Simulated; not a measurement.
# Electron bands of 1T-HfSSe monolayer

1T-HfSSe monolayer, with a = 3.674 Å in the plane. These bands were taken from a PBE calculation by the program (a plane-wave cutoff of 420 eV and 18 × 18 × 1 k-points). Zero is the top of the valence band.

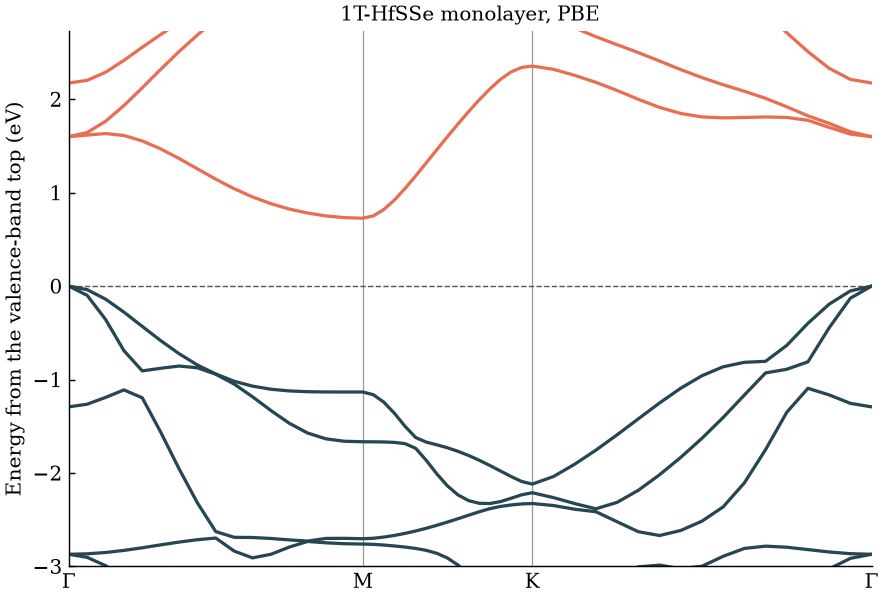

## Questions

1. Where on the path does the valence band peak?
2. Where is the bottom of the conduction band?
3. Is the gap on this path direct, and how large is it?

## Answers

1. At Γ.
2. At M.
3. Indirect, 0.73 eV; the smallest vertical gap is 1.60 eV.

Spin–orbit coupling is left out.

The run (SCF, bands and DOS, PBE-D3(BJ), HfSeS, 3 atoms, k-mesh 18×18×1, cutoff 420 eV) took 17 s on 2 threads of Intel Xeon Platinum 8488C (Sapphire Rapids), shared host.
